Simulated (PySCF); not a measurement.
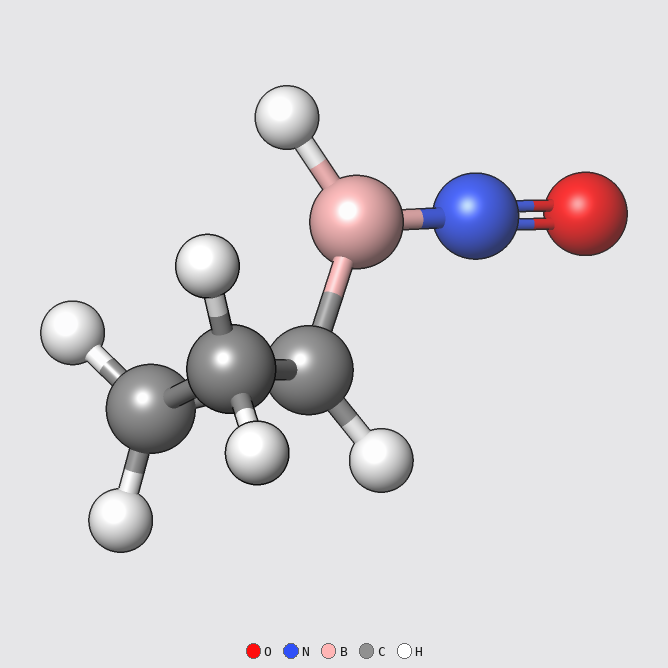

The geometry was computed by an optimisation with GFN2-xTB. No frequency run is at hand to confirm it as a minimum. Method: CAM-B3LYP/def2-SVPD, gas phase (PySCF 2.14.0). Excitations: vertical, linear response.

Predict the main results.

The species is C3H6BNO (`O=NBC1CC1`).
- dipole moment: 1.56 D
- HOMO energy (Kohn–Sham orbital): −8.26 eV
- LUMO energy (Kohn–Sham orbital): −1.96 eV
- HOMO–LUMO gap: 6.30 eV
- mean static polarisability: 64.1 bohr³
- lowest vertical singlet excitation: 1.14 eV
- its oscillator strength: 0.000
- brightest of the 8 lowest singlets: 7.30 eV
- its oscillator strength: 0.40

The geometry is semi-empirical. Around B such bond lengths and angles can be off by a tenth of an ångström or more and by several degrees, and values that hang on the shape move with them.

The TDDFT CAM-B3LYP/def2-SVPD run behind this (12 atoms in its input) took 36 s on one thread of Arm Neoverse N1, with a peak memory of 0.74 GiB. The host was shared with other jobs.
